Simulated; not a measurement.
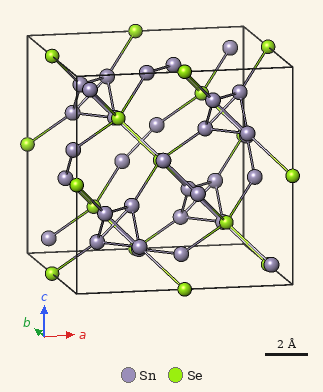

Solid Sn₄Se (a generated structure, set up in Fd-3m) (coarse preliminary run), before the relaxation. Style: ball-and-stick. Shown: the conventional cell (4 times the calculation's cell), slightly off an axis. Lengths and directions refer to the drawn axes.

Computed with an electronic-structure code, DFT PBE, scalar-relativistic, plane waves, PAW.

Input
```yaml
crystal:
  lattice:
    - [0.0, 5.34551675, 5.34551675]
    - [5.34551675, 0.0, 5.34551675]
    - [5.34551675, 5.34551675, 0.0]
  atoms:
    - { symbol: Sn, position: [0.32990502, 0.32990502, 0.32990502] }
    - { symbol: Sn, position: [0.32990502, 0.32990502, 0.01028493] }
    - { symbol: Sn, position: [0.32990502, 0.01028493, 0.32990502] }
    - { symbol: Sn, position: [0.01028493, 0.32990502, 0.32990502] }
    - { symbol: Sn, position: [0.92009498, 0.92009498, 0.23971507] }
    - { symbol: Sn, position: [0.92009498, 0.92009498, 0.92009498] }
    - { symbol: Sn, position: [0.92009498, 0.23971507, 0.92009498] }
    - { symbol: Sn, position: [0.23971507, 0.92009498, 0.92009498] }
    - { symbol: Se, position: [0.75, 0.75, 0.75] }
    - { symbol: Se, position: [0.5, 0.5, 0.5] }
basis:
  ecutwfc: 420
kpoints:
  mp_grid: { grid: [4, 4, 4] }
hamiltonian:
  xc: pbe
scf:
  occupations: { method: gaussian, width: 0.1 }
  lower_state_search: "off"
output:
  forces: true
  stress: true
  eigenvalues: true
relax:
  adjacent_minimum: "off"
  f_tol: 0.04
  max_steps: 70
  cell: { stress_tol: 0.4 }
```

Run as
```bash
dft run input.yaml --threads 1 --pin off --max-ram 2560MiB --backend cpu --events-out ev --progress --plain --runs-dir out
```

> What does the optimiser find from here?

The energy falls by 1815 meV per atom in 5 accepted moves (6 points after the start). Largest force component: 8.5 eV/Å at the start, 0.017 eV/Å at the end. The pressure goes from 24.36 to −0.18 GPa. At 1 point the geometry stayed and the basis and grid were re-selected for the new cell (energy shift of 0.2 meV per atom at most each time). The largest moves relative to the cell, 0.46 Å, are those of 8 atoms (Sn1, Sn2, Sn3, Sn4 and others). Sn8 goes along [−1 1 1]. Se stays in place. Cell: a = b = c 10.691 → 10.872 Å (+1.7 %). Volume +5.2 %. Some distances before and after: Sn1–Sn2 2.416 → 3.215 Å, Sn1–Se10 3.150 → 2.739 Å. Near contacts open: Sn1–Sn2 (2.42 → 3.21 Å), Sn1–Sn3 (2.42 → 3.21 Å), Sn1–Sn4 (2.42 → 3.21 Å), Sn2–Sn3 (2.42 → 3.21 Å). The space group stays Fd-3m (No. 227).

Step by step:

| step | E − E(0), meV/atom | largest force component, eV/Å | pressure, GPa | volume, Å³/atom | note |
| --- | --- | --- | --- | --- | --- |
| 0 | 0.00 | 8.4923 | 24.36 | 30.549 |  |
| 1 | -1433.57 | 2.4779 | 5.00 | 31.650 |  |
| 2 | -1674.12 | 1.3083 | 3.99 | 30.051 |  |
| 3 | -1785.21 | 0.4287 | 2.48 | 30.190 |  |
| 4 | -1811.38 | 0.1425 | 0.65 | 31.449 |  |
| 5 | -1814.45 | 0.0173 | -0.15 | 32.126 |  |
| 6 | -1814.69 | 0.0174 | -0.18 | 32.126 | same geometry, new basis |

Final geometry:

```
CELL_PARAMETERS angstrom
0.00000 5.43594 5.43594
5.43594 0.00000 5.43594
5.43594 5.43594 0.00000
ATOMIC_POSITIONS crystal
Sn 0.35454 0.35454 0.35454
Sn 0.35454 0.35454 0.93637
Sn 0.35454 0.93637 0.35454
Sn 0.93637 0.35454 0.35454
Sn 0.89546 0.89546 0.31363
Sn 0.89546 0.89546 0.89546
Sn 0.89546 0.31363 0.89546
Sn 0.31363 0.89546 0.89546
Se 0.75000 0.75000 0.75000
Se 0.50000 0.50000 0.50000
```

The end point in the same view:

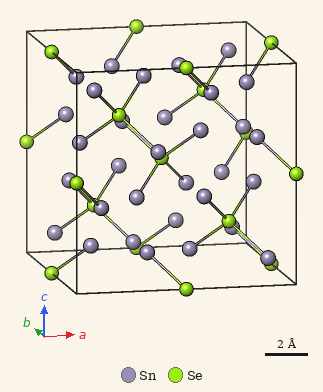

Time and hardware: the PBE cell relaxation behind this (10 atoms in its input) took 81 s (wall time) on one thread of Intel Xeon Platinum 8375C (Ice Lake), with a peak memory of 0.72 GiB. The host was shared, so the time is rough. The program was a development build.
